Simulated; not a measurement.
**La$_{2}$AlCrO$_{6}$: single-point calculation (part 1 of 3)**

System: La$_{2}$AlCrO$_{6}$ (20 atoms in the cell).
Method: DFT PBE+U, scalar-relativistic, plane waves, PAW, Ueff = 3.7 eV on Cr d, spin-polarised.

The structure was built on a prototype by a generator; it need not be a known phase. Figures and captions count atoms from 1; the log counts them from 0 in places.

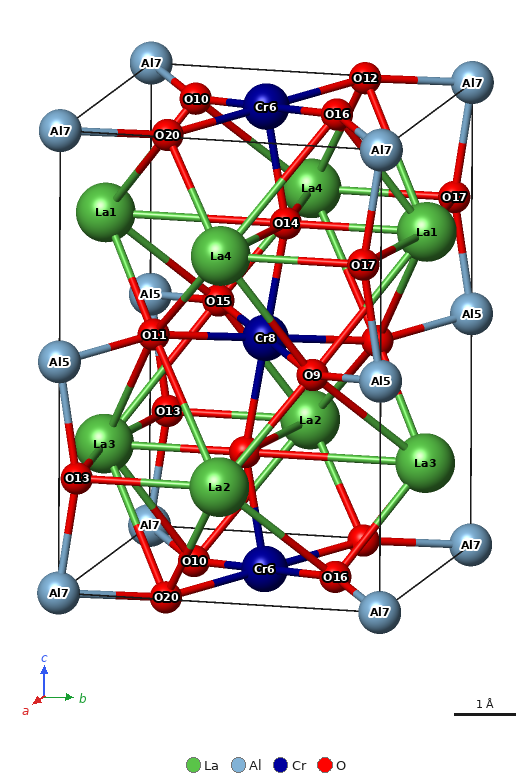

*The input geometry (ball-and-stick view of the cell of the calculation, seen slightly off an axis; atoms are numbered from 1 in the order of the input).*

Key numbers

- outcome: converged
- space group (tolerance 0.01 Å): P2/c (13)
- electrons treated: 150
- free energy: −39666.4402 eV
- Fermi energy: 13.063 eV
- gap on the k-point mesh: 2.42 eV
- gap on the band path: 2.42 eV
- net moment of the cell: 6.00 μB
- integrated absolute moment: 6.45 μB
- pressure: 0.00 GPa
- largest force (length of the vector): 0.005 eV/Å
- hardware: 8 threads of AMD EPYC (Zen 3), 32 GiB of memory available, shared host
- wall time: 2.3 min (CPU time 16 min)
- peak memory: 3.7 GiB

Notes

The electronic state found may not be the lowest one. Notes on the run: another magnetic order may lie lower; the state was not tested for a lower one.

Input file
```yaml
crystal:
  lattice:
    - [0.0, -3.1754867068, 4.4299654891]
    - [5.500526817, 0.0, 0.0]
    - [0.0, 6.3753681334, 4.4476880991]
  atoms:
    - { symbol: La, position: [0.5, 0.0012851075, 0.75] }
    - { symbol: La, position: [0.0, 0.4991464772, 0.25] }
    - { symbol: La, position: [0.5, -0.0012851075, 0.25] }
    - { symbol: La, position: [0.0, 0.5008535228, 0.75] }
    - { symbol: Al, position: [0.0, 0.0, 0.5] }
    - { symbol: Cr, position: [0.5, 0.5, 0.0], spin: 2.65 }
    - { symbol: Al, position: [0.0, 0.0, 0.0] }
    - { symbol: Cr, position: [0.5, 0.5, 0.5], spin: 2.65 }
    - { symbol: O, position: [0.7836755342, 0.727355911, 0.4704857812] }
    - { symbol: O, position: [0.2728976736, 0.2158737335, 0.9719654109] }
    - { symbol: O, position: [0.7271023264, 0.2158737335, 0.5280345891] }
    - { symbol: O, position: [0.2163244658, 0.727355911, 0.0295142188] }
    - { symbol: O, position: [0.0, 0.0550681881, 0.25] }
    - { symbol: O, position: [0.5, 0.5622173926, 0.75] }
    - { symbol: O, position: [0.2163244658, 0.272644089, 0.5295142188] }
    - { symbol: O, position: [0.7271023264, 0.7841262665, 0.0280345891] }
    - { symbol: O, position: [0.0, 0.9449318119, 0.75] }
    - { symbol: O, position: [0.5, 0.4377826074, 0.25] }
    - { symbol: O, position: [0.2728976736, 0.7841262665, 0.4719654109] }
    - { symbol: O, position: [0.7836755342, 0.272644089, 0.9704857812] }
basis:
  ecutwfc: 420
kpoints:
  mp_grid: { grid: [6, 6, 4] }
  band_path: { path: [[0.0, 0.0, 0.0], [0.05, 0.0, 0.0]], npoints: 1 }
hamiltonian:
  xc: pbe
  hubbard: { sites: [{ species: Cr, l: d, u_eff: 3.7 }] }
scf:
  occupations: { method: gaussian, width: 0.02 }
  n_extra_bands: 13
output:
  forces: true
  stress: true
  eigenvalues: true
  populations: true
magnetization:
  spin_polarized: true
```

Run as:
```bash
dft run input.yaml --threads 8 --pin off --max-ram 22528MiB --backend cpu --events-out ev --progress --plain --runs-dir out
```

The program's output
```
Warning: the band count 88 (scf.n_extra_bands) hosts the net moment |M| = 5.3000 μB (N_el = 150) but caps the reachable moment at 2·n_bands − N_el = 26.0000 μB, below the 98 bands that the automatic rule leaves for it — a moment growing past the seed, or the majority channel's smearing tail, pins there with fewer empty majority states than that count leaves; raise or omit scf.n_extra_bands unless the cap is intended
La: projections on atomic orbitals take those of the free atom [Kr 4d10] 4f0 5s2 5p6 5d1 6s2, of charge +0.00 (hamiltonian.pseudopotentials.projection_atoms); the dataset's partial waves leave at most 1.9e-5 of an orbital's norm unspanned inside its sphere
Al: projections on atomic orbitals take those of the free atom [Ne] 3s2 3p1, of charge +0.00 (hamiltonian.pseudopotentials.projection_atoms); the dataset's partial waves leave at most 3.3e-8 of an orbital's norm unspanned inside its sphere
Cr: projections on atomic orbitals take those of the free atom [Ne] 3s2 3p6 3d5 4s1, of charge +0.00 (hamiltonian.pseudopotentials.projection_atoms); the dataset's partial waves leave at most 7.0e-7 of an orbital's norm unspanned inside its sphere
O: projections on atomic orbitals take those of the free atom [He] 2s2 2p4, of charge +0.00 (hamiltonian.pseudopotentials.projection_atoms); the dataset's partial waves leave at most 1.9e-8 of an orbital's norm unspanned inside its sphere
scf.n_extra_bands = 13 over 75 filled bands (N_el = 150.0): the run solves 88 bands
Engine: dft, x86_64-unknown-linux-gnu
Pseudopotentials: kind: paw
Pseudopotential: La, paw, valence charge 11, recommended cutoff 420 eV (normal), La.paw
Pseudopotential: Al, paw, valence charge 3, recommended cutoff 420 eV (normal), Al.paw
Pseudopotential: Cr, paw, valence charge 14, recommended cutoff 420 eV (normal), Cr.paw
Pseudopotential: O, paw, valence charge 6, recommended cutoff 420 eV (normal), O.paw
Functional definition: PBE
  parameter kappa = 0.804
  parameter beta = 0.06672455060314922
  exchange = pbe_x(kappa = kappa, mu = beta*pi^2/3)
  correlation = pbe_c(beta = beta)
Crystal: 20 atoms, lattice volume = 233.037 Å³
Basis set: ecut = 420 eV, 4515 PW (Γ), exchange–correlation on 80×80×108 points (8 copies of the dense FFT grid, shifted against one another)
Bands: 88, of which v1, the nominal top of the filled ones, is band 75 counted from 1 (74 counted from 0)
Symmetry: 4 space group operations
Space group: P2/c (ITA 13), of the structure as read, at distance tolerance 6.2e-5 Å
Magnetic group: BNS 13.65 (UNI 72), of the structure as read, at distance tolerance 6.2e-5 Å
k-points: 56 of 144
Non-local potential: La, projectors of the file, l = 0: 3, l = 1: 2, l = 2: 2, l = 3: 3
Non-local potential: Al, projectors of the file, l = 0: 2, l = 1: 2, l = 2: 1
Non-local potential: Cr, projectors of the file, l = 0: 3, l = 1: 2, l = 2: 3, l = 3: 1
Non-local potential: O, projectors of the file, l = 0: 2, l = 1: 2, l = 2: 1
PAW form: soft (Blöchl's): semilocal exchange-correlation on the pseudo side does not see the compensation charge
PAW one-centre angular grid: La, 590 points (default); XC on 64 Gauss nodes
PAW one-centre angular grid: Al, 110 points (default); XC on 64 Gauss nodes
PAW one-centre angular grid: Cr, 590 points (default); XC on 64 Gauss nodes
PAW one-centre angular grid: O, 110 points (default); XC on 64 Gauss nodes
Initial density: superposition of atomic densities (chi_scale 0.1, normalization cell, long waves kept (reshape's long-wave potential 0.03 eV rms))
Starting moments: Σ|m| = 5.3 μB on 2 of 20 sites
Initial wavefunctions: pseudopotential atomic-orbital guess
Functional: x = pbe(κ = 0.804, μ = 0.2195149727645171), c = pbe(β = 0.06672455060314922)
```
